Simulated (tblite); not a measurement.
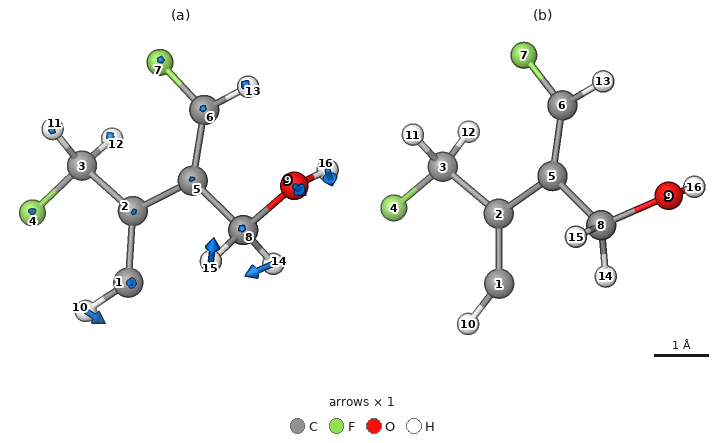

The structure of C$_{6}$H$_{7}$F$_{2}$O (multiplicity 2) before (left) and after (right) a relaxation, at one scale. The blue arrows give the displacements, at their true length.

Style: ball-and-stick. Shown at a tilt.

Theory: GFN2-xTB geometry optimisation, gas phase in tblite 0.8.0. 

Describe what moved and what it gained.

Answer. After 79 geometry steps the energy has fallen by 0.569 eV. The largest move after the best rigid fit is that of H14, 0.65 Å. By element the largest moves are H 0.65 Å, O 0.37 Å, C 0.24 Å, F 0.14 Å. Near-neighbour distances that change, for instance: C2–C3 1.468 → 1.529 Å, C3–F4 1.401 → 1.366 Å, C1–C2 1.332 → 1.304 Å, O9–H16 0.987 → 0.964 Å. Bond angles that change, for instance: C2–C1–H10 121.3° → 137.4°, C5–C8–O9 106.3° → 114.4°, O9–C8–H15 112.5° → 105.7°. Groups turn about C5–C8 by about 30°.

Cost: the GFN2-xTB geometry optimisation behind this (16 atoms in its input) needed 0.38 s of wall time on one thread of Arm Neoverse V2, with a peak memory of 0.18 GiB. The host was shared, so the time is rough.
